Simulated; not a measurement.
## Al2H6O3: geometry relaxation (part 2 of 2)

Al2H6O3; RKS PBE0/def2-SVP. The input holds or restrains some coordinates. It belongs to a series of runs on one base structure; here: pulled along the bonds that form and break, towards end A.

Geometry of the input (Å):
```
Al 0.0000  0.0000  0.0000
O  0.0000  0.0000  2.1300
H  -0.9095  -0.2814  2.4671
O  1.5415  0.0000  -0.8900
H  1.8414  -0.9519  -1.0449
H  -1.3510  0.0000  -0.7800
O  0.0932  1.9717  0.6559
Al 0.7263  2.4933  2.2356
H  1.2212  1.4323  3.2665
H  0.7864  4.0116  2.5891
H  0.0589  1.2457  1.7601
```

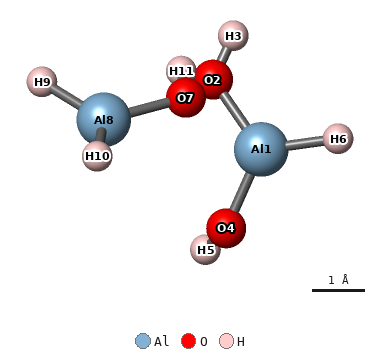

Figure 1. The geometry at step 11 of the log (ball-and-stick view, seen at a tilt; atoms are numbered from 1 in the order of the input).

**Trajectory as extended XYZ, continued**
```
11
Properties=species:S:1:pos:R:3:forces:R:3 step=3 energy=-19412.06090
Al   -0.0005   -0.3078    0.0769    0.3028   2.2487   1.0745
O    -0.0267   -0.3403    1.9725   -1.2658  -0.0296  -1.8590
H    -0.9000   -0.2978    2.4535    1.3380  -0.3134  -0.9704
O     1.5038   -0.0497   -0.8512   -1.1456  -1.5479   1.1685
H     1.8528   -0.9358   -1.0520    0.3232   0.5195  -0.1598
H    -1.3486   -0.0223   -0.7672    0.2314  -0.6287   0.4257
O     0.0888    2.2382    0.8276   -0.3200  -1.7049   0.4296
Al    0.8106    2.6042    2.3090    2.3862   2.2508   2.0747
H     1.2294    1.4374    3.2737    0.1178   0.0711   0.1036
H     0.7917    4.0590    2.6040    0.1872   1.6394   0.5350
H     0.0073    1.5362    1.5428   -2.1552  -2.5051  -2.8224
11
Properties=species:S:1:pos:R:3:forces:R:3 step=4 energy=-19412.78446
Al   -0.0233   -0.4083    0.0861    0.2269   1.7733   0.1190
O    -0.0319   -0.4987    1.8532   -0.4907   0.1801  -0.8510
H    -0.8429   -0.3452    2.3700    0.4851  -0.3575  -0.4077
O     1.4714   -0.1168   -0.7874   -0.7745  -1.1924   0.7375
H     1.8651   -0.9595   -1.0492    0.3621   0.2985  -0.1439
H    -1.3526   -0.0849   -0.7450    0.0754  -0.5234   0.2842
O     0.0721    2.3956    0.8693    0.1008  -0.8275   0.5807
Al    0.8724    2.6801    2.3646    1.2863   1.3903   0.7938
H     1.2344    1.4457    3.2793    0.0651   0.0896   0.0326
H     0.8375    4.1606    2.6679    0.3334   1.1009   0.5489
H    -0.0938    1.6528    1.4805   -1.6699  -1.9319  -1.6940
11
Properties=species:S:1:pos:R:3:forces:R:3 step=5 energy=-19413.47695
Al   -0.0368   -0.3370    0.0295    0.1829   0.6137   0.2752
O    -0.0445   -0.5490    1.7721   -0.0443   0.4395  -0.8639
H    -0.8368   -0.4365    2.3054    0.0071  -0.2186  -0.0760
O     1.4940   -0.1961   -0.7689   -0.6264  -0.5528   0.3744
H     1.8861   -1.0304   -1.0449    0.2505   0.1637  -0.0745
H    -1.4123   -0.2236   -0.7575    0.1444  -0.1411   0.1043
O     0.0260    2.4807    0.9338    0.0067  -1.7215   1.2850
Al    0.8871    2.7771    2.4141    0.5169   1.0754   0.2644
H     1.2606    1.5082    3.2852    0.0426   0.1292   0.0144
H     0.9414    4.2875    2.7758    0.2839   0.3733   0.2533
H    -0.1564    1.6403    1.4447   -0.7644  -0.1609  -1.5566
11
Properties=species:S:1:pos:R:3:forces:R:3 step=6 energy=-19413.84517
Al   -0.0606   -0.3483   -0.0298    0.2310   0.2998   0.6208
O    -0.0642   -0.5900    1.7048   -0.1229   0.4702  -0.7145
H    -0.8587   -0.5524    2.2445    0.0155  -0.1765  -0.0819
O     1.4829   -0.2440   -0.7708   -0.3658  -0.4018   0.0579
H     1.9304   -1.0499   -1.0428    0.1522   0.1738  -0.0178
H    -1.4416   -0.2813   -0.7867    0.0425  -0.0251  -0.0531
O     0.0177    2.4605    1.0053   -0.3129  -1.6754   1.5009
Al    0.8907    2.8887    2.4650    0.1584   0.3923  -0.2642
H     1.2980    1.6210    3.3262    0.0217   0.1650   0.1295
H     1.0760    4.4190    2.8256    0.0889  -0.0350  -0.0262
H    -0.2622    1.5979    1.4483    0.0913   0.8125  -1.1515
11
Properties=species:S:1:pos:R:3:forces:R:3 step=7 energy=-19414.02375
Al   -0.0666   -0.3355   -0.0576    0.1682   0.1816   0.6586
O    -0.1167   -0.6308    1.6684   -0.1898   0.4892  -0.5981
H    -0.9310   -0.6631    2.1823    0.1236  -0.1408  -0.1665
O     1.4899   -0.2306   -0.7624   -0.2869  -0.3302   0.0237
H     1.9785   -1.0148   -1.0270    0.0883   0.1912   0.0246
H    -1.4262   -0.2752   -0.8524    0.0429   0.0121  -0.0494
O    -0.0680    2.4190    1.1076   -0.1663  -1.4889   1.2478
Al    0.9281    2.8970    2.4685    0.0720   0.4508  -0.2293
H     1.4066    1.7413    3.4435   -0.0214   0.0745   0.0137
H     1.1808    4.4529    2.6921    0.0510  -0.1437  -0.0801
H    -0.3670    1.5612    1.5264    0.1184   0.7042  -0.8451
11
Properties=species:S:1:pos:R:3:forces:R:3 step=8 energy=-19414.17257
Al   -0.0808   -0.3283   -0.0824    0.1207   0.1237   0.7782
O    -0.1757   -0.6693    1.6376   -0.6830   0.3138  -0.3623
H    -1.0149   -0.8200    2.1110    0.6527   0.0338  -0.4716
O     1.4819   -0.2124   -0.7624   -0.0841  -0.4095  -0.0475
H     2.0373   -0.9640   -0.9994   -0.0996   0.3416   0.1188
H    -1.4121   -0.2672   -0.9256    0.0405   0.0350  -0.0173
O    -0.1154    2.3522    1.2326    0.0335  -0.8187   0.9281
Al    0.9888    2.9415    2.4721   -0.2931   0.0478  -0.3247
H     1.4793    1.8542    3.5271    0.0150   0.1549  -0.0342
H     1.2930    4.5114    2.5454    0.0160  -0.2812  -0.1244
H    -0.4729    1.5231    1.6334    0.2815   0.4587  -0.4432
11
Properties=species:S:1:pos:R:3:forces:R:3 step=9 energy=-19414.27195
Al   -0.1028   -0.3176   -0.1040    0.0768   0.0673   0.7500
O    -0.2330   -0.7454    1.5938   -0.3893   0.3544  -0.4728
H    -1.0764   -0.9535    2.0243    0.4133   0.0594  -0.3076
O     1.4641   -0.1951   -0.7675   -0.0924  -0.2882  -0.0267
H     2.0549   -0.9240   -0.9800   -0.0740   0.2560   0.1205
H    -1.4109   -0.2151   -0.9765    0.0193   0.0477  -0.0074
O    -0.1246    2.2895    1.3387    0.0882  -0.8193   0.7710
Al    1.0071    2.9867    2.4838   -0.2898  -0.0350  -0.2928
H     1.4861    2.0153    3.6452    0.0337   0.0876  -0.0057
H     1.3691    4.5313    2.3709    0.0028  -0.1607  -0.0978
H    -0.4251    1.4492    1.7607    0.2115   0.4310  -0.4307
11
Properties=species:S:1:pos:R:3:forces:R:3 step=10 energy=-19414.34165
Al   -0.1248   -0.3092   -0.1382    0.0530   0.0789   0.8798
O    -0.2755   -0.7986    1.5441   -0.0630   0.4016  -0.6495
H    -1.1197   -1.0384    1.9392    0.0899  -0.0122  -0.1305
O     1.4479   -0.1784   -0.7804   -0.0246  -0.3102  -0.0785
H     2.0952   -0.8780   -0.9151   -0.1520   0.2892   0.1410
H    -1.4218   -0.1574   -1.0215    0.0446   0.0448  -0.0039
O    -0.1374    2.2159    1.4419    0.0098  -0.8150   0.7854
Al    1.0063    3.0113    2.5015   -0.0825  -0.0398  -0.3359
H     1.5338    2.1468    3.7325   -0.0471   0.1305  -0.0439
H     1.4320    4.5207    2.1895   -0.0961  -0.2571  -0.0099
H    -0.4278    1.3867    1.8959    0.2680   0.4893  -0.5542
11
Properties=species:S:1:pos:R:3:forces:R:3 step=11 energy=-19414.32725 accepted=F
Al   -0.1507   -0.2528   -0.1537   -0.1342  -0.1952   0.9984
O    -0.3350   -0.8807    1.4855    0.2339   0.5783  -0.8015
H    -1.1847   -1.1699    1.8215   -0.1126  -0.0204  -0.0182
O     1.4290   -0.1435   -0.7728    0.5195  -0.5550  -0.0823
H     2.1352   -0.8134   -0.7810   -0.6239   0.6577   0.1426
H    -1.4222   -0.0539   -1.0621    0.0561   0.0949  -0.0008
O    -0.2204    2.1595    1.5978    0.7554  -1.2913   0.7411
Al    1.1084    2.9920    2.4189   -0.9665  -0.0260   0.1294
H     1.5707    2.3111    3.8022    0.1225   0.0771  -0.3616
H     1.4514    4.5006    1.9962    0.0421  -0.3948  -0.1047
H    -0.3734    1.2723    2.0368    0.1076   1.0747  -0.6424
11
Properties=species:S:1:pos:R:3:forces:R:3 step=12 energy=-19414.39574
Al   -0.1417   -0.2985   -0.1494    0.0166   0.0801   0.8497
O    -0.3017   -0.8251    1.5205   -0.0192   0.3968  -0.6529
H    -1.1471   -1.0997    1.8878    0.0572  -0.0024  -0.0915
O     1.4263   -0.1714   -0.7995    0.0736  -0.3509  -0.0697
H     2.1171   -0.8428   -0.8271   -0.2156   0.3302   0.1291
H    -1.4276   -0.1087   -1.0411    0.0439   0.0422   0.0100
O    -0.1393    2.1821    1.4922    0.0263  -0.8322   0.6772
Al    1.0224    3.0136    2.4966   -0.1118  -0.0487  -0.2853
H     1.5845    2.2225    3.7584   -0.0458   0.0758  -0.0436
H     1.4307    4.5048    2.1132   -0.0733  -0.1807  -0.0211
H    -0.4150    1.3446    1.9377    0.2482   0.4899  -0.5018
11
Properties=species:S:1:pos:R:3:forces:R:3 step=13 energy=-19414.45075
Al   -0.1588   -0.2858   -0.1652   -0.0038   0.0765   0.8621
O    -0.3273   -0.8614    1.4875   -0.0101   0.3899  -0.6339
H    -1.1759   -1.1540    1.8330    0.0593   0.0113  -0.0739
O     1.4060   -0.1766   -0.8221    0.2077  -0.4020  -0.0333
H     2.1287   -0.8108   -0.7334   -0.3017   0.3810   0.0795
H    -1.4291   -0.0365   -1.0592    0.0139   0.0379  -0.0023
O    -0.1315    2.1368    1.5547    0.0402  -0.8393   0.5425
Al    1.0372    3.0235    2.4939   -0.1587  -0.0899  -0.2428
H     1.6256    2.3058    3.7841   -0.0181   0.0516  -0.0235
H     1.4143    4.4920    2.0237   -0.0460  -0.1153  -0.0193
H    -0.3809    1.2882    1.9924    0.2172   0.4983  -0.4550
11
Properties=species:S:1:pos:R:3:forces:R:3 step=14 energy=-19414.51556
Al   -0.1785   -0.2641   -0.1914   -0.0444   0.0593   0.8909
O    -0.3695   -0.9092    1.4327    0.0224   0.3881  -0.6082
H    -1.2273   -1.2028    1.7527    0.0432   0.0140  -0.0504
O     1.3909   -0.1934   -0.8400    0.2879  -0.3692   0.0451
H     2.1322   -0.7698   -0.6115   -0.3390   0.3589  -0.0166
H    -1.4218    0.0733   -1.0919    0.0067   0.0256  -0.0069
O    -0.1143    2.0581    1.6559    0.0744  -0.8361   0.3735
Al    1.0530    3.0339    2.4917   -0.1853  -0.1107  -0.1841
H     1.6979    2.4342    3.8126    0.0057   0.0345  -0.0141
H     1.3610    4.4653    1.8908   -0.0157  -0.0548  -0.0065
H    -0.3153    1.1959    2.0877    0.1442   0.4904  -0.4228
11
Properties=species:S:1:pos:R:3:forces:R:3 step=15 energy=-19414.55904
Al   -0.1977   -0.2248   -0.2069   -0.1056  -0.0071   0.8858
O    -0.4461   -0.9498    1.3749    0.0399   0.3260  -0.5747
H    -1.3064   -1.3014    1.6258    0.1030   0.0937  -0.0242
O     1.3816   -0.2227   -0.8377    0.2473  -0.1725   0.1587
H     2.1376   -0.6902   -0.4618   -0.3068   0.2146  -0.1100
H    -1.3970    0.2238   -1.1192    0.0261   0.0023  -0.0110
O    -0.1047    1.9601    1.7972    0.2264  -0.8884   0.1687
Al    1.0705    3.0389    2.4696   -0.2088  -0.0914  -0.0657
H     1.7928    2.5978    3.8138    0.0251   0.0199  -0.0421
H     1.2969    4.4137    1.7181   -0.0182  -0.0616   0.0060
H    -0.2191    1.0759    2.2156   -0.0283   0.5645  -0.3915
11
Properties=species:S:1:pos:R:3:forces:R:3 step=16 energy=-19414.58155
Al   -0.2035   -0.2142   -0.2283   -0.0780  -0.0354   0.9520
O    -0.4913   -0.9765    1.3283    0.1023   0.3841  -0.5577
H    -1.3748   -1.2549    1.5821    0.0003   0.0070  -0.0128
O     1.3937   -0.2102   -0.8080    0.0067  -0.0048   0.0042
H     2.1320   -0.6500   -0.3832   -0.0197   0.0312   0.0030
H    -1.3708    0.2636   -1.1634   -0.0020   0.0173  -0.0185
O    -0.0369    1.8740    1.8733   -0.1816  -0.9807   0.0274
Al    1.0803    3.0288    2.4733    0.0040  -0.0377   0.0145
H     1.9079    2.6924    3.7847    0.0009   0.0119  -0.0038
H     1.1884    4.3719    1.6519   -0.0055   0.0127  -0.0107
H    -0.2165    0.9964    2.2787    0.1728   0.5944  -0.3975
11
Properties=species:S:1:pos:R:3:forces:R:3 step=17 energy=-19414.56764 accepted=F
Al   -0.2362   -0.2324   -0.2273   -0.0131   0.0319   0.8900
O    -0.5781   -1.0407    1.2967    0.1522   0.4653  -0.6166
H    -1.4783   -1.2901    1.5244    0.0517   0.0359   0.0029
O     1.3879   -0.1667   -0.7312   -0.1221  -0.0212  -0.0128
H     2.1195   -0.5681   -0.2624    0.0490  -0.0277   0.0219
H    -1.3599    0.2974   -1.1903   -0.0032  -0.0388   0.0024
O     0.0383    1.8282    1.8944   -0.2266  -1.3374  -0.0087
Al    1.1020    3.0385    2.4680    0.0812   0.0178  -0.0031
H     1.9975    2.7663    3.7550   -0.0452   0.0076  -0.0514
H     1.1067    4.3782    1.6261   -0.0087  -0.0199   0.0459
H    -0.0910    0.9105    2.2361    0.0848   0.8864  -0.2705
11
Properties=species:S:1:pos:R:3:forces:R:3 step=18 energy=-19414.58469
Al   -0.2152   -0.2194   -0.2290   -0.0735   0.0124   0.9360
O    -0.5269   -0.9918    1.3179    0.1231   0.3849  -0.5696
H    -1.4180   -1.2556    1.5612    0.0087   0.0093  -0.0066
O     1.3940   -0.1871   -0.7753   -0.0558   0.0144  -0.0162
H     2.1323   -0.5995   -0.3269    0.0377  -0.0155   0.0254
H    -1.3629    0.2711   -1.1833   -0.0006  -0.0071  -0.0068
O    -0.0179    1.8471    1.8885   -0.1570  -1.0540  -0.0101
Al    1.1031    3.0136    2.4524   -0.0634   0.0630   0.0758
H     1.9475    2.7159    3.7626    0.0293  -0.0197  -0.0299
H     1.1485    4.3674    1.6393    0.0225  -0.0217  -0.0229
H    -0.1761    0.9596    2.2820    0.1291   0.6340  -0.3751
```

**Results in brief**

```csv
quantity,value
outcome,converged under the restraints of the input
total energy,−19414.5847 eV
mean-field energy,−19414.5847 eV
"largest force (length of the vector) at the end, held atoms and coordinates included",1.066 eV/Å
wall time,28 s (CPU time 1.7 min)
peak memory,0.24 GiB
```

Hardware: 4 threads of Arm Neoverse V1. The host was shared with other jobs. The program was a development build.
